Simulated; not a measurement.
# BeTe (model cell, started as NiAs type): a soft mode frozen in, part 2 of 3

Aim: this structure of BeTe (model cell, started as NiAs type) is to be tested for unstable modes, and one is followed downhill.

DFT PBEsol, scalar-relativistic, plane waves, PAW; PAW set soft_1.

So far, highest frequency on the path or at a solved wavevector (cm⁻¹): step 2 (response at finite wavevector) 400. Also lowest frequency on the path (cm⁻¹): step 2 -178.

The structure was built from a prototype and need not be the compound's stable phase.

## 6. Relaxing from the distorted cell

Starting from the lowest point found, all atoms and the cell are let go, so that strain and other modes of the same symmetry can join in.

input.yaml reads:

```yaml
crystal:
  lattice:
    - [3.8041549245, 3.0095e-06, 0.0]
    - [-1.9020800686, 3.2944932997, 0.0]
    - [0.0, 0.0, 5.9705706209]
  atoms:
    - { symbol: Be, position: [0.0, 0.0, 0.0753696805] }
    - { symbol: Be, position: [0.0, 0.0, 0.5753696805] }
    - { symbol: Te, position: [0.3333333333, 0.6666666667, 0.2446767605] }
    - { symbol: Te, position: [0.6666666667, 0.3333333333, 0.7446767605] }
kpoints:
  mp_grid: { grid: [12, 12, 8] }
hamiltonian:
  xc: pbesol
  pseudopotentials: { kind: paw, paw: { folder: soft_1 }, xc_functional: pbe }
scf:
  occupations: { method: methfessel_paxton, width: 0.2 }
output:
  forces: true
  stress: true
  eigenvalues: true
relax:
  adjacent_minimum: "off"
  f_tol: 0.002
  max_steps: 120
  cell: { stress_tol: 0.03 }
```

Run with:

```console
> dft run input.yaml --threads 4 --pin off --max-ram 10240MiB --backend cpu --events-out ev --progress --plain --runs-dir out
```

Numbers of over 12 decimals in the logs are rounded to 6 here.

The program printed:

```text
[...]
Crystal: 4 atoms, lattice volume = 74.828 Å³
Basis set: ecut = 420 eV, 1459 PW (Γ), exchange–correlation on 54×54×80 points (8 copies of the dense FFT grid, shifted against one another)
Bands: 22, of which v1, the nominal top of the filled ones, is band 18 counted from 1 (17 counted from 0)
Symmetry: 12 space group operations
[...]
k-points: 95 of 1152 (time reversal used)
[...]
SCF iter   1: F=—  HF=-13983.881368 eV  |F-HF|=—  |Δ(HF+E_count)|=         —  Δρ=2.81e-2  dr2=6.36e-1  ethr=3.10e-3  ⟨swp⟩=6.5  Hψ=10663  notcnv=0
[...]
SCF iter   8: F=-13983.701991 eV  HF=-13983.701991 eV  |F-HF|=4.35e-10  |Δ(HF+E_count)|=   4.52e-8  S|Δr|=    0.00e0  Δρ=3.35e-6  dr2=7.37e-9  ethr=2.78e-10  ⟨swp⟩=7.0  Hψ=9846  notcnv=0
SCF 1 converged in 8 iterations: F = -13983.701991 eV  dr2 = 7.37e-9
[...]
relax step   1: F+E_penalty+E_count = -13983.70199089 eV  Δ(F+E_penalty+E_count) = +0.000e0 eV  max|allowed force component| = 2.480e-2 eV/Å  Δτ_max = 0.0000 Å  P = +3.978 GPa  Ω = 74.828 Å³  (8 SCF iters, dr2 threshold 1.00e-7 eV, accepted)
Crystal: 4 atoms, lattice volume = 82.024 Å³
Basis set: ecut = 420 eV, 1641 PW (Γ), exchange–correlation on 54×54×80 points (8 copies of the dense FFT grid, shifted against one another)
[...]
SCF iter   6: F=-13983.797218 eV  HF=-13983.797218 eV  |F-HF|=3.30e-8  |Δ(HF+E_count)|=   1.70e-6  S|Δr|=    0.00e0  Δρ=1.73e-5  dr2=3.35e-7  ethr=1.11e-9  ⟨swp⟩=5.5  Hψ=11320  notcnv=0
SCF 2 converged in 6 iterations: F = -13983.797218 eV  dr2 = 3.35e-7
relax step   2: F+E_penalty+E_count = -13983.79721767 eV  Δ(F+E_penalty+E_count) = -9.523e-2 eV  max|allowed force component| = 2.650e-1 eV/Å  Δτ_max = 0.0406 Å  P = -0.911 GPa  Ω = 82.024 Å³  energy of the carried Pulay correction = -1.334e-3 eV  (6 SCF iters, dr2 threshold 4.00e-7 eV, accepted)
Crystal: 4 atoms, lattice volume = 83.812 Å³
Basis set: ecut = 420 eV, 1665 PW (Γ), exchange–correlation on 54×54×80 points (8 copies of the dense FFT grid, shifted against one another)
[...]
SCF iter   5: F=-13983.830022 eV  HF=-13983.830022 eV  |F-HF|=1.62e-8  |Δ(HF+E_count)|=   1.51e-7  S|Δr|=    0.00e0  Δρ=1.25e-5  dr2=2.12e-7  ethr=1.11e-9  ⟨swp⟩=7.0  Hψ=10071  notcnv=0
SCF 3 converged in 5 iterations: F = -13983.830022 eV  dr2 = 2.12e-7
[...]
relax step   3: F+E_penalty+E_count = -13983.83002155 eV  Δ(F+E_penalty+E_count) = -3.280e-2 eV  max|allowed force component| = 2.661e-1 eV/Å  Δτ_max = 0.0323 Å  P = -1.005 GPa  Ω = 83.812 Å³  energy of the carried Pulay correction = -1.635e-3 eV  (5 SCF iters, dr2 threshold 4.00e-7 eV, accepted)
[... from here on, the SCF cycles and remarks between the steps are left out ...]
relax step   4: F+E_penalty+E_count = -13983.86107564 eV  Δ(F+E_penalty+E_count) = -3.105e-2 eV  max|allowed force component| = 2.569e-1 eV/Å  Δτ_max = 0.0296 Å  P = -0.948 GPa  Ω = 85.411 Å³  energy of the carried Pulay correction = -1.896e-3 eV  (5 SCF iters, dr2 threshold 4.00e-7 eV, accepted)
relax step   5: F+E_penalty+E_count = -13983.90564374 eV  Δ(F+E_penalty+E_count) = -4.457e-2 eV  max|allowed force component| = 2.264e-1 eV/Å  Δτ_max = 0.0413 Å  P = -0.675 GPa  Ω = 87.528 Å³  energy of the carried Pulay correction = -2.229e-3 eV  (5 SCF iters, dr2 threshold 4.00e-7 eV, accepted)
relax step   6: F+E_penalty+E_count = -13984.00601761 eV  Δ(F+E_penalty+E_count) = -1.004e-1 eV  max|allowed force component| = 8.401e-2 eV/Å  Δτ_max = 0.1045 Å  P = +0.566 GPa  Ω = 92.068 Å³  energy of the carried Pulay correction = -2.900e-3 eV  (5 SCF iters, dr2 threshold 4.00e-7 eV, accepted)
relax step   7: F+E_penalty+E_count = -13984.05109966 eV  Δ(F+E_penalty+E_count) = -4.508e-2 eV  max|allowed force component| = 1.374e-2 eV/Å  Δτ_max = 0.0797 Å  P = +0.454 GPa  Ω = 97.020 Å³  energy of the carried Pulay correction = -3.571e-3 eV  (6 SCF iters, dr2 threshold 4.00e-7 eV, accepted)
relax step   8: F+E_penalty+E_count = -13984.05315001 eV  Δ(F+E_penalty+E_count) = -2.050e-3 eV  max|allowed force component| = 1.257e-2 eV/Å  Δτ_max = 0.0401 Å  P = -0.527 GPa  Ω = 100.166 Å³  energy of the carried Pulay correction = -3.968e-3 eV  (6 SCF iters, dr2 threshold 4.00e-7 eV, accepted)
relax step   9: F+E_penalty+E_count = -13984.05481466 eV  Δ(F+E_penalty+E_count) = -1.665e-3 eV  max|allowed force component| = 4.667e-3 eV/Å  Δτ_max = 0.0010 Å  P = +0.038 GPa  Ω = 99.108 Å³  energy of the carried Pulay correction = -3.837e-3 eV  (4 SCF iters, dr2 threshold 4.00e-7 eV, accepted)
relax step  10: F+E_penalty+E_count = -13984.05481715 eV  Δ(F+E_penalty+E_count) = -2.490e-6 eV  max|allowed force component| = 3.204e-3 eV/Å  Δτ_max = 0.0096 Å  P = -0.001 GPa  Ω = 99.117 Å³  energy of the carried Pulay correction = -3.838e-3 eV  (6 SCF iters, dr2 threshold 1.26e-8 eV, accepted)
relax step  11: F+E_penalty+E_count = -13984.05488908 eV  Δ(F+E_penalty+E_count) = -7.193e-5 eV  max|allowed force component| = 3.016e-4 eV/Å  Δτ_max = 0.0038 Å  P = -0.000 GPa  Ω = 99.115 Å³  energy of the carried Pulay correction = -3.838e-3 eV  (5 SCF iters, dr2 threshold 1.50e-8 eV, accepted)
relax step  12: F+E_penalty+E_count = -13984.08162113 eV  Δ(F+E_penalty+E_count) = -2.673e-2 eV  max|allowed force component| = 2.726e-4 eV/Å  Δτ_max = 0.0000 Å  P = +0.475 GPa  Ω = 99.115 Å³  stress off target by 1.17e0 GPa  SCF on the basis re-selected at this cell (its energy is not comparable with the rows above)  (7 SCF iters)
relax step  13: F+E_penalty+E_count = -13984.09577104 eV  Δ(F+E_penalty+E_count) = -1.415e-2 eV  max|allowed force component| = 6.111e-4 eV/Å  Δτ_max = 0.0250 Å  P = +0.290 GPa  Ω = 101.904 Å³  energy of the carried Pulay correction = -4.403e-4 eV  (5 SCF iters, dr2 threshold 4.00e-7 eV, accepted)
relax step  14: F+E_penalty+E_count = -13984.10627941 eV  Δ(F+E_penalty+E_count) = -1.051e-2 eV  max|allowed force component| = 7.197e-4 eV/Å  Δτ_max = 0.0377 Å  P = +0.045 GPa  Ω = 106.423 Å³  energy of the carried Pulay correction = -1.126e-3 eV  (5 SCF iters, dr2 threshold 4.00e-7 eV, accepted)
relax step  15: F+E_penalty+E_count = -13984.10720360 eV  Δ(F+E_penalty+E_count) = -9.242e-4 eV  max|allowed force component| = 7.360e-4 eV/Å  Δτ_max = 0.0110 Å  P = +0.020 GPa  Ω = 107.977 Å³  energy of the carried Pulay correction = -1.358e-3 eV  (5 SCF iters, dr2 threshold 1.05e-7 eV, accepted)
relax step  16: F+E_penalty+E_count = -13984.10721457 eV  Δ(F+E_penalty+E_count) = -1.097e-5 eV  max|allowed force component| = 4.628e-4 eV/Å  Δτ_max = 0.0032 Å  P = +0.004 GPa  Ω = 108.518 Å³  energy of the carried Pulay correction = -1.438e-3 eV  (5 SCF iters, dr2 threshold 7.66e-9 eV, accepted)
Basis set: ecut = 420 eV, 2151 PW (Γ), exchange–correlation on 54×54×108 points (8 copies of the dense FFT grid, shifted against one another)
[...]
SCF iter   6: F=-13984.108439 eV  HF=-13984.108439 eV  |F-HF|=3.64e-12  |Δ(HF+E_count)|=  1.40e-10  S|Δr|=    0.00e0  Δρ=4.30e-8  dr2=3.61e-12  ethr=1.00e-12  ⟨swp⟩=6.4  Hψ=9397  notcnv=0
SCF 17 converged in 6 iterations: F = -13984.108439 eV  dr2 = 3.61e-12
relax step  17: F+E_penalty+E_count = -13984.10843877 eV  Δ(F+E_penalty+E_count) = -1.224e-3 eV  max|allowed force component| = 4.033e-4 eV/Å  Δτ_max = 0.0000 Å  P = +0.000 GPa  Ω = 108.518 Å³  stress off target by 3.81e-3 GPa  SCF on the basis re-selected at this cell (its energy is not comparable with the rows above)  (6 SCF iters)
[...]
SCF converged after 6 iterations
[...]
Free energy (F): -13984.108439 eV
[...]
Internal energy: -13984.108439 eV  (E = F + TS)
E sigma→0 (E₀):  -13984.108439 eV
Fermi energy:    5.391858 eV
Step filling:    the computed levels leave a gap of 1.6164 eV = 8.1 smearing widths at the electron count; against every level under it full and every level over it empty, smearing changes F+E_penalty+E_count by +4.60e-8 meV and its σ→0 estimate by -3.51e-7 meV
[...]
--- Forces (eV/Å), atoms counted from 1 ---
  atom   1  Be    -0.00000000     0.00000000    -0.00040304
  atom   2  Be     0.00000000    -0.00000000    -0.00040304
  atom   3  Te    -0.00000000     0.00000000     0.00040354
  atom   4  Te     0.00000000    -0.00000000     0.00040354
  max |Σ_I F_I| component: 9.86e-7 eV/Å
--- Stress (GPa, compression-positive) ---
       -0.001228       0.000000      -0.000000
        0.000000      -0.001228      -0.000000
       -0.000000      -0.000000       0.003813
  P = ⅓ Tr σ = 0.0005 GPa (0.005 kbar)
--- Band table (eV; the first three rows and the last of 95) ---
  k-point 0: bands = [... 14 lower, 4.0104, 4.0104, 4.0173, 4.0173, 7.8378, 8.6843, 9.2941, 9.2941]
  k-point 1: bands = [... 14 lower, 4.0108, 4.0108, 4.0173, 4.0173, 7.9572, 8.6785, 9.2951, 9.2951]
  k-point 2: bands = [... 14 lower, 4.0120, 4.0120, 4.0170, 4.0170, 8.2028, 8.6587, 9.2995, 9.2995]
  k-point 94: bands = [... 14 lower, 0.8750, 0.8750, 4.3947, 4.3947, 7.3044, 7.3044, 10.0808, 10.0808]
--- Relaxed structure (15 steps of the walk, 15 accepted, 2 SCFs on fresh bases) ---
  F+E_penalty+E_count = -13984.10843877 eV   max|allowed force component| = 4.033e-4 eV/Å   (the final SCF, on the basis selected at the relaxed cell)
  cell:  # Å, volume = 108.5183 Å³
    - [3.991811, 3.157984436209372e-6, 7.731633654358046e-17]
    - [-1.995908, 3.457008, -3.735609371872504e-17]
    - [1.2134696129609822e-16, 2.35982898863983e-18, 7.863802]
  atoms:
    - { symbol: Be, position: [6.4248652569348516e-18, 0, 0.149114] }
    - { symbol: Be, position: [6.424865256935008e-18, 0, 0.649114] }
    - { symbol: Te, position: [0.333333, 0.666667, 0.170933] }
    - { symbol: Te, position: [0.666667, 0.333333, 0.670933] }
```

Elapsed: 79 s, on 4 threads of Arm Neoverse V1, shared host; peak memory 0.52 GiB; 5.1 min of CPU time.

Step by step:

```tsv
step	energy less that of the first step (eV)	largest force component (eV/Å)	pressure (GPa)	volume (Å³)
1	0.0000	0.0248	3.98	74.83
2	-0.0952	0.2650	-0.91	82.02
3	-0.1280	0.2661	-1.01	83.81
4	-0.1591	0.2569	-0.95	85.41
5	-0.2037	0.2264	-0.68	87.53
6	-0.3040	0.0840	0.57	92.07
7	-0.3491	0.0137	0.45	97.02
8	-0.3512	0.0126	-0.53	100.17
9	-0.3528	0.0047	0.04	99.11
10	-0.3528	0.0032	0.00	99.12
11	-0.3529	0.0003	0.00	99.12
12*	-0.3796	0.0003	0.48	99.12
13	-0.3938	0.0006	0.29	101.90
14	-0.4043	0.0007	0.04	106.42
15	-0.4052	0.0007	0.02	107.98
16	-0.4052	0.0005	0.00	108.52
17*	-0.4064	0.0004	0.00	108.52
```

Relaxation steps marked * repeat the geometry before them on a plane-wave basis chosen anew for their cell, so energy and pressure can jump there.

Forces are held to the 12 operations that the run works with; a distortion that breaks them can't arise in this run.

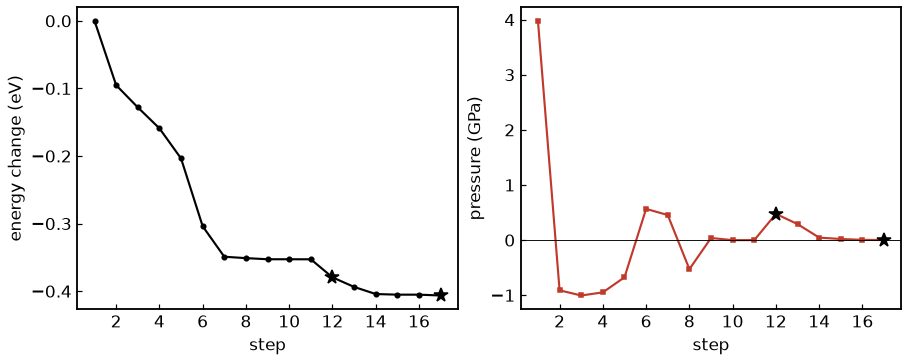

Energy and pressure along the relaxation. Stars mark steps on a basis chosen anew.

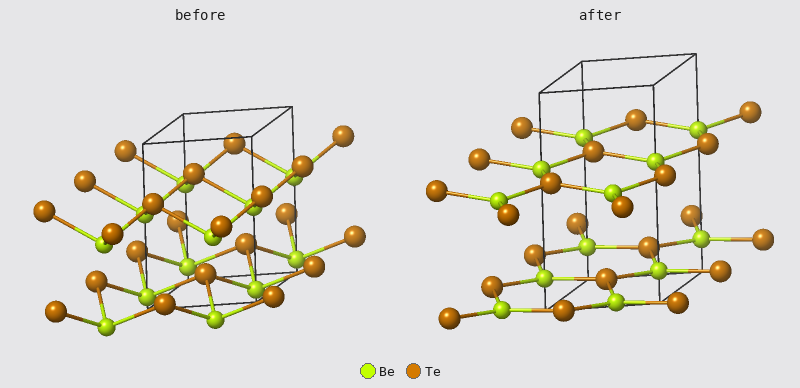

The structure before and after the relaxation, drawn at the same scale.

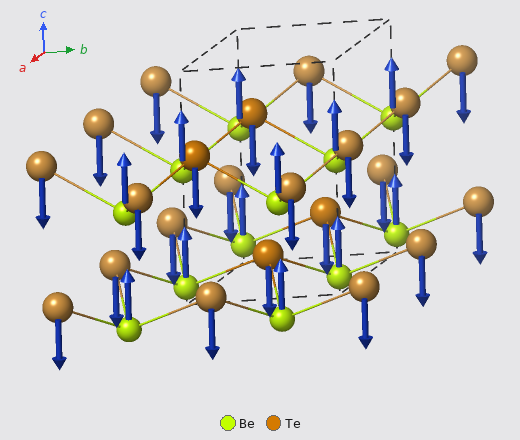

Displacements in the relaxation, exaggerated, measured against the changing cell; the longest in the cell stands for 0.58 Å. 2×1×1 cells are drawn. Some periodic images of atoms are drawn too.

```tsv
cell as run	before	after	change
a (Å)	3.804	3.992	+4.9 %
b (Å)	3.804	3.992	+4.9 %
c (Å)	5.971	7.864	+31.7 %
volume (Å³/atom)	18.71	27.13	+45.0 %
```

The atoms that moved most (Å, as changes of fractional coordinates times the final cell):

```tsv
atom	dx	dy	dz	length
Te4	0.000	0.000	-0.580	0.580
Be2	0.000	0.000	0.580	0.580
Be1	0.000	0.000	0.580	0.580
Te3	0.000	0.000	-0.580	0.580
```

The relaxed structure:

```xyz
4
Lattice="3.9918 0.0000 0.0000 -1.9959 3.4570 0.0000 0.0000 0.0000 7.8638" Properties=species:S:1:pos:R:3 pbc="T T T"
Be    0.0000    0.0000    1.1726
Be    0.0000    0.0000    5.1045
Te    0.0000    2.3047    1.3442
Te    1.9959    1.1523    5.2761
```

Numbers from this step:

- pressure: 4.52e-4 GPa
- volume per atom: 27.13 Å³
- gap on the k-mesh: 1.616 eV

The distorted start has space group P6_3mc; the relaxation ends in P6_3mc.

## 7. The new phase in its own primitive cell

The relaxed structure is symmetrised, reduced to its primitive cell and relaxed tightly, as its phonons need.

input.yaml, the sections that differ from step 6:

```yaml
crystal:
  lattice:
    - [3.9918108551, 0.0, 0.0]
    - [-1.9959054276, 3.4570096076, 0.0]
    - [0.0, 0.0, 7.8638019262]
  atoms:
    - { symbol: Be, position: [0.0, 0.0, 0.1491136216] }
    - { symbol: Be, position: [0.0, 0.0, 0.6491136216] }
    - { symbol: Te, position: [0.3333333333, 0.6666666667, 0.1709328194] }
    - { symbol: Te, position: [0.6666666667, 0.3333333333, 0.6709328194] }
kpoints:
  mp_grid: { grid: [9, 9, 4] }
scf:
  occupations: { method: fixed }
relax:
  adjacent_minimum: "off"
  f_tol: 0.001
  max_steps: 60
  cell: { stress_tol: 0.01 }
# hamiltonian, output: as in step 6
```

The program printed:

```text
[...]
Crystal: 4 atoms, lattice volume = 108.518 Å³
Basis set: ecut = 420 eV, 2151 PW (Γ), exchange–correlation on 54×54×108 points (8 copies of the dense FFT grid, shifted against one another)
Bands: 22, of which v1, the nominal top of the filled ones, is band 18 counted from 1 (17 counted from 0)
Symmetry: 12 space group operations
[...]
--- Relaxed structure (1 steps of the walk, 1 accepted, 1 SCFs on fresh bases) ---
[...]
cell:  # Å, volume = 108.5183 Å³
    - [3.991811, 2.8867388403880428e-11, 0.0]
    - [-1.995905, 3.457010, 0.0]
    - [0.0, 0.0, 7.8638019262]
  atoms:
    - { symbol: Be, position: [0.0, 0.0, 0.149114] }
    - { symbol: Be, position: [0.0, 0.0, 0.649114] }
    - { symbol: Te, position: [0.333333, 0.666667, 0.170933] }
    - { symbol: Te, position: [0.666667, 0.333333, 0.670933] }
[key lines of the parts left out:]
SCF converged after 9 iterations
Free energy (F): -13984.108268 eV
Fermi energy:    4.568737 eV
P = ⅓ Tr σ = 0.0010 GPa (0.010 kbar)
```

Run time: 5.5 s. Hardware: 4 threads; peak memory 0.38 GiB.

Little changed from the start: no atom moved by 0.005 Å and no cell edge by 0.1 %.

Numbers from this step:

| Quantity | Value |
| --- | --- |
| pressure | 9.57e-4 GPa |
| gap on the k-mesh | 1.604 eV |
| direct gap on mesh | 1.963 eV |

The largest force component left is 0.35 meV/Å and the pressure is 0.001 GPa, within the tolerances set. The cell now holds 27.13 Å³/atom.

(Continued in part 3 of 3.)

[Logs are printed without paths, hosts, clocks, repeated set-up lines and the standing remarks that a program may print on its own settings, such as how far it seeks lower states.]

[Hosts, paths, dates, database ids (printed as entryN), source tags and the programs' standing remarks are cut or masked in the printed files.]
